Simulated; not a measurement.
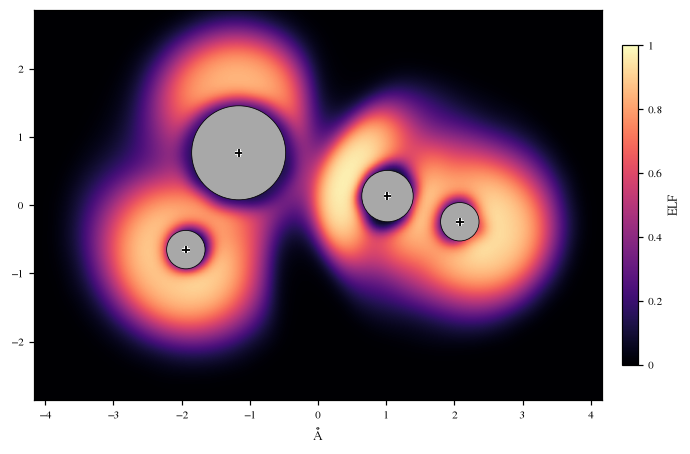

The ELF on a plane through atoms (crosses mark nuclei in the plane; grey discs cover the cores).

All numbers below come from isolated molecule in a Gaussian basis; Kohn-Sham density functional theory, functional PBE0.

Candidates:
A. CO2Se (charge +1, doublet)
B. CBFTe
C. BLiNS2 (doublet)

Q: Which system is this?

A: Candidate A: CO2Se on the molecular plane, which holds C, O and Se. C–O (1.12 Å): the ELF peaks at about 0.85 between the atoms (a multiple bond). Se–O (1.62 Å): the ELF peaks at about 0.80 in the valence shell of O, 0.6 Å from its nucleus, and is about 0.45 at the midpoint.

Run times: 3 timed runs behind this (inputs of 4 to 5 atoms) took 7.5 to 17 s of wall time each, on one thread of Arm Neoverse V1. The hosts were shared with other jobs. The program was a development build.
